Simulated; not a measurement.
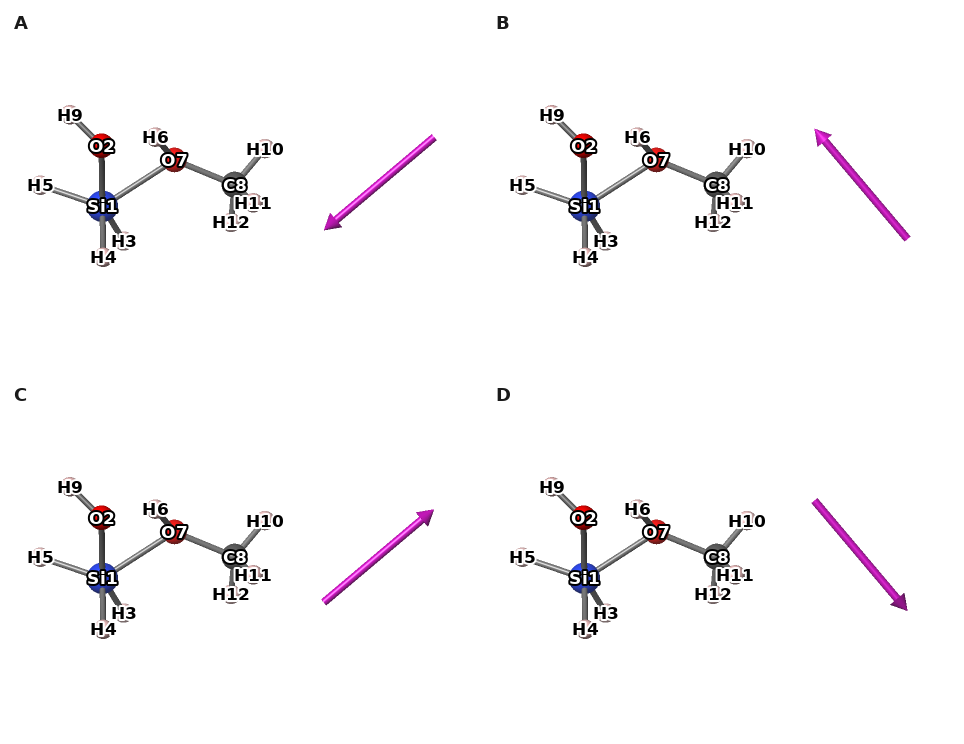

The same molecule four times, each with an arrow. The computed structure is the end point of a PBE0-D4/def2-TZVP saddle-point search. Properties computed with RKS PBE0-D4/def2-TZVP.

> Which arrow points along the dipole moment, from the negative to the positive end?

C. The dipole moment is 2.56 D; it points from the side of H4, H5 to the side of H10 (the outermost atoms at the two ends).

Run time: the PBE0-D4/def2-TZVP vibrational analysis behind this (12 atoms in its input) took 1.7 min (wall time) on 4 threads of Arm Neoverse V2. The host was shared, and the program was a development build.
